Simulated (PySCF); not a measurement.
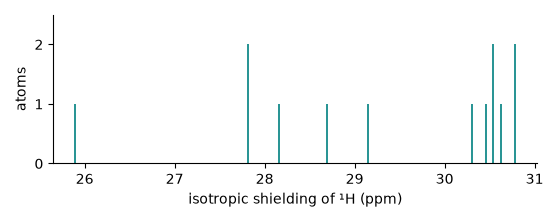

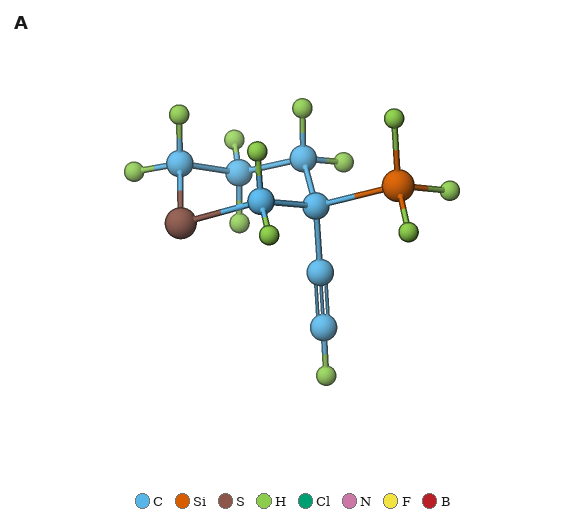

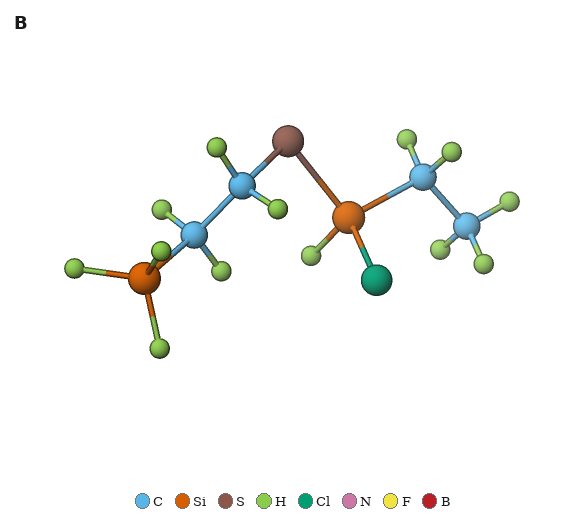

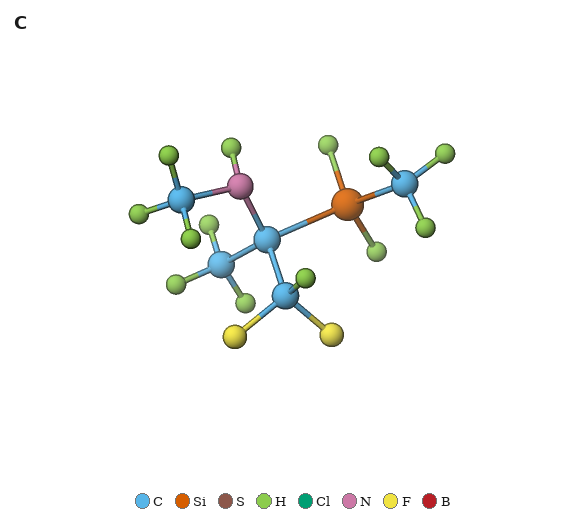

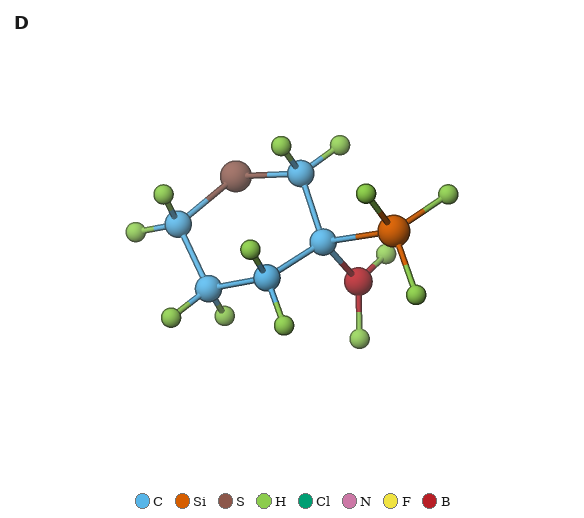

The sticks are computed shieldings of one of the molecules, for one fixed geometry (GFN2-xTB) with near-equal lines merged to their mean. Low shielding means a high chemical shift. Method: GIAO PBE0/pcSseg-1 NMR shielding, non-relativistic, gas phase (PySCF 2.14.0).

> Which molecule gives this pattern?

B, `CC[Si@@H](Cl)SCC[SiH3]`. Its 13 H atoms give lines at 25.89, 27.81 (2 atoms), 28.16, 28.70, 29.15, 30.30, 30.46, 30.53 (2 atoms), 30.63, 30.78 (2 atoms) ppm.

The geometry is semi-empirical. Around B, Si such bond lengths and angles can be off by a tenth of an ångström or more and by several degrees, and values that hang on the shape move with them.

Time and hardware: 4 timed runs behind this (PBE0/pcSseg-1 NMR shielding; inputs of 21 to 22 atoms) took 54 to 69 s of wall time each, on one thread of Arm Neoverse V1. The hosts were shared with other jobs, which can slow a run.
